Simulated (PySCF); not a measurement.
## NMR shielding calculation, with input and output: C4H6GeO

System: C4H6GeO, SMILES [GeH3][c]1ccco1.
Method: GIAO PBE0/STO-3G NMR shielding, non-relativistic, gas phase (PySCF 2.14.0).

The geometry comes from this level: PBE0-D3(BJ)/def2-SVP. Figures and captions count atoms from 1; the log counts them from 0 in places.

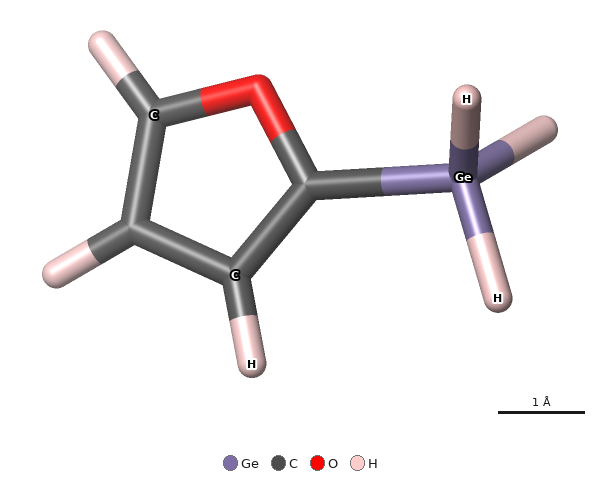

*The structure as given in the input (stick view, seen at a tilt). Sticks mark near contacts.*

**Input**
```
{"job": {"kind": "nmr", "xc": "PBE0", "basis": "STO-3G", "pop": true}, "charge": 0, "multiplicity": 1}
Ge     2.110099     0.067059    -0.084399
C      0.187602     0.021707     0.106266
C     -0.640465     0.133122     1.192383
C     -1.977129     0.015353     0.702950
C     -1.861655    -0.155344    -0.644610
O     -0.567687    -0.153575    -1.011479
H      2.531449     1.231703    -0.997131
H      2.620162    -1.251393    -0.690973
H      2.695210     0.262162     1.323123
H     -0.326906     0.281526     2.223960
H     -2.901026     0.053303     1.275956
H     -2.587934    -0.286649    -1.443097
```

The first line tells a small driver script what to run in PySCF; the rest is the geometry in Å.

**Output**
```
coarse grid: 48152 points
cycle   1  E = -2280.8104846462  dE = -1.195e+00  |g| = 5.564e-01  |ddm| = 4.714e+00
cycle   2  E = -2280.7767309885  dE =  3.375e-02  |g| = 7.059e-01  |ddm| = 1.947e+00
cycle   3  E = -2280.9374018503  dE = -1.607e-01  |g| = 9.618e-02  |ddm| = 1.046e+00
cycle   4  E = -2280.9395665354  dE = -2.165e-03  |g| = 5.277e-02  |ddm| = 1.923e-01
cycle   5  E = -2280.9403968832  dE = -8.303e-04  |g| = 1.342e-02  |ddm| = 7.767e-02
cycle   6  E = -2280.9404546518  dE = -5.777e-05  |g| = 2.361e-03  |ddm| = 2.051e-02
cycle   7  E = -2280.9404563134  dE = -1.662e-06  |g| = 1.117e-03  |ddm| = 4.638e-03
final grid: 101312 points
cycle   8  E = -2280.9404385559  dE =  3.715e-07  |g| = 1.548e-03  |ddm| = 3.212e-03
cycle   9  E = -2280.9404376342  dE =  9.217e-07  |g| = 2.327e-03  |ddm| = 4.828e-03
cycle  10  E = -2280.9404392823  dE = -1.648e-06  |g| = 9.399e-05  |ddm| = 2.936e-03
cycle  11  E = -2280.9404392851  dE = -2.802e-09  |g| = 1.012e-05  |ddm| = 1.309e-04
cycle  12  E = -2280.9404392852  dE = -3.092e-11  |g| = 2.769e-06  |ddm| = 1.392e-05
```

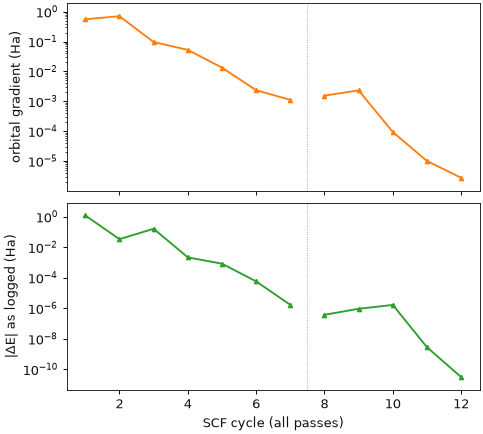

*Convergence of the self-consistent field: orbital gradient and size of the energy change against the SCF cycle. The dotted line marks the change from a coarse to the final integration grid.*

The first 7 cycles use a coarse grid, the final grid takes over at cycle 8, and the field converges after 12 cycles in all.

```
converged SCF energy = -2280.9404392852

GIAO shielding tensors (ppm)
atom      isotropic    diamagn.    paramagn.     s11        s22        s33       span
  0 Ge    2182.199    2729.496    -547.296   2144.928   2174.383   2227.287     82.360
  1 C      115.234     257.820    -142.586     66.112    115.388    164.201     98.090
  2 C      126.639     258.519    -131.880     51.522    129.725    198.669    147.146
  3 C      133.948     259.318    -125.370     71.699    123.312    206.835    135.136
  4 C      112.011     259.646    -147.635     52.324    116.716    166.994    114.670
  5 O      148.885     378.639    -229.754     -7.773    119.465    334.962    342.735
  6 H       30.340      30.758      -0.418     24.253     25.628     41.138     16.885
  7 H       30.339      30.763      -0.423     24.231     25.648     41.138     16.907
  8 H       30.121      30.973      -0.852     23.391     26.311     40.662     17.271
  9 H       26.680      32.399      -5.719     23.486     26.266     30.287      6.801
 10 H       26.856      30.237      -3.382     24.373     26.411     29.783      5.409
 11 H       25.787      30.405      -4.618     23.704     25.911     27.747      4.043
```

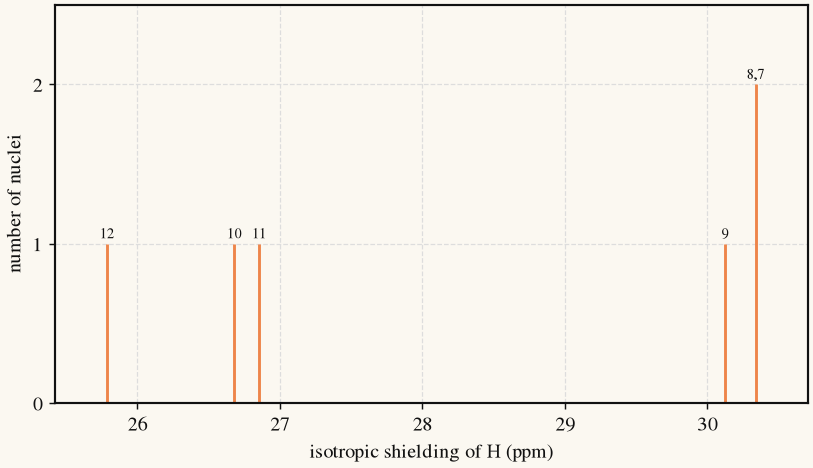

*Isotropic shieldings of the hydrogen nuclei in this fixed geometry, labelled by atom number; shielding grows to the right, so chemical shift grows to the left.*

The least shielded is H12 (25.8 ppm), the most shielded H7 (30.3 ppm).

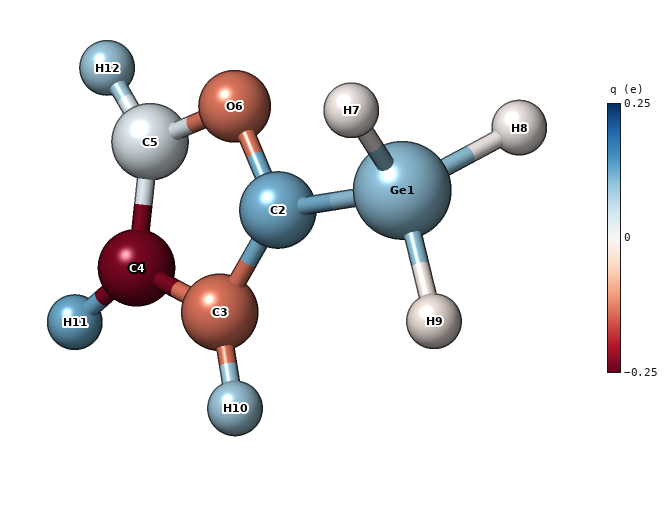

*ESP-fitted charges, as the colour of each atom (ball-and-stick view, seen at a tilt; atoms are numbered from 1 in the order of the input).*

By element: Ge +0.10, C −0.23 to +0.12, O −0.13 and H −0.02 to +0.12 e.

**Results in brief**

```tsv
quantity	value
outcome	converged
total energy	−2280.940439 hartree
HOMO	−4.37 eV
LUMO	3.48 eV
dipole moment	0.48 D
isotropic shielding, Ge	2182.2 ppm
isotropic shielding, C	112.0 to 133.9 ppm
isotropic shielding, O	148.9 ppm
isotropic shielding, H	25.8 to 30.3 ppm
hardware	1 CPU thread, shared host
wall time	4.4 s
peak memory	0.5 GiB
```

**Remarks**

Spin–orbit coupling is left out, which matters for the heavy atoms.
